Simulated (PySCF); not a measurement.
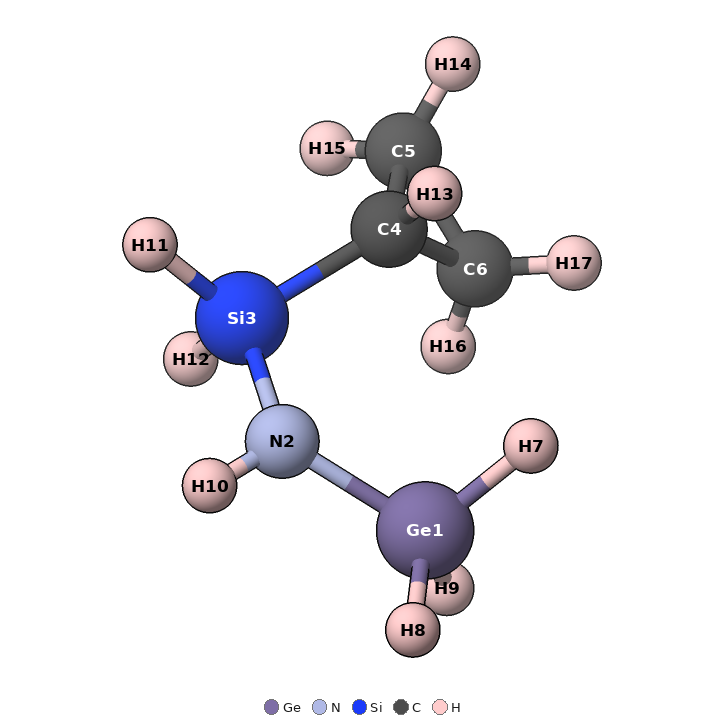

The geometry was computed by an optimisation with GFN2-xTB. No frequency run is at hand to confirm it as a minimum. Properties computed with B3LYP/pcJ-1 (pcSseg-1 on Ge) indirect spin-spin coupling, non-relativistic, gas phase (PySCF 2.14.0). Isotopes: 13C, 1H, 15N, 29Si.

Give the spin–spin coupling constants of these pairs, with the number of bonds between them: N2/Si3, Si3/C4, N2/H11, Si3/C6, Si3/H10, N2/C5, Si3/H17, Si3/H16, Si3/H15.

| pair | bonds apart | J (Hz) |
| --- | --- | --- |
| N2, Si3 | 1 | 9.3 |
| Si3, C4 | 1 | −76.1 |
| N2, H11 | 2 | −7.1 |
| Si3, C6 | 2 | 2.1 |
| Si3, H10 | 2 | 1.0 |
| N2, C5 | 3 | −1.6 |
| Si3, H17 | 3 | −4.9 |
| Si3, H16 | 3 | −9.0 |
| Si3, H15 | 3 | −9.6 |

The geometry is semi-empirical. Around Ge, Si such bond lengths and angles can be off by a tenth of an ångström or more and by several degrees, and values that hang on the shape move with them.

The PySCF run behind this (17 atoms in its input) took 3.3 min on one thread of Arm Neoverse N1, with a peak memory of 1.2 GiB. The host was shared with other jobs, which can slow a run.
